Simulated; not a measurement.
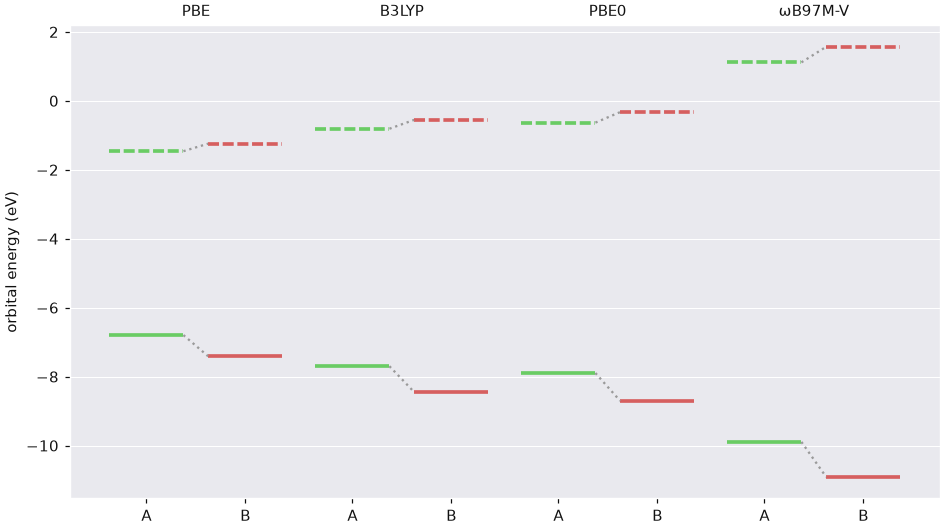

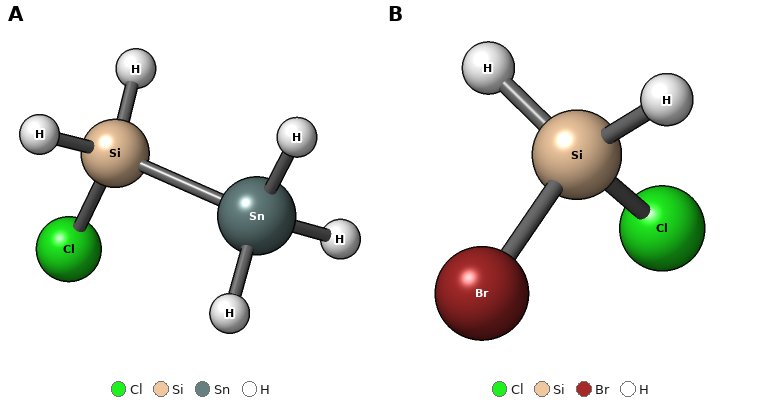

One change: A, SnSiH₅Cl (SMILES Cl[SiH2][SnH3]), becomes B, SiH₂BrCl (SMILES Cl[SiH2]Br). SnH₃ on Si is replaced by Br. HOMO (solid) and LUMO (dashed) computed in def2-TZVPP at PBE0-D4/def2-TZVP geometries, both minima by their frequencies, gas phase. Empty levels above zero depend strongly on the basis.

What does the change do to HOMO and LUMO?

Answer. PBE: the HOMO falls by 0.61 eV, the LUMO rises by 0.22 eV, and the separation goes from 5.33 to 6.17 eV. B3LYP: the HOMO falls by 0.75 eV, the LUMO rises by 0.26 eV, and the separation goes from 6.89 to 7.89 eV. PBE0: the HOMO falls by 0.81 eV, the LUMO rises by 0.31 eV, and the separation goes from 7.26 to 8.38 eV. ωB97M-V: the HOMO falls by 1.02 eV, the LUMO rises by 0.45 eV, and the separation goes from 11.01 to 12.48 eV.

Do the functionals agree on the effect?

Answer. They agree on the direction for both levels; the HOMO shift lies between −1.02 and −0.61 eV and the LUMO shift between 0.22 and 0.45 eV, while the separations themselves differ by up to 6.3 eV between functionals.

Note: core potentials past krypton; spin-orbit coupling is left out, and with Sn it can shift these values.
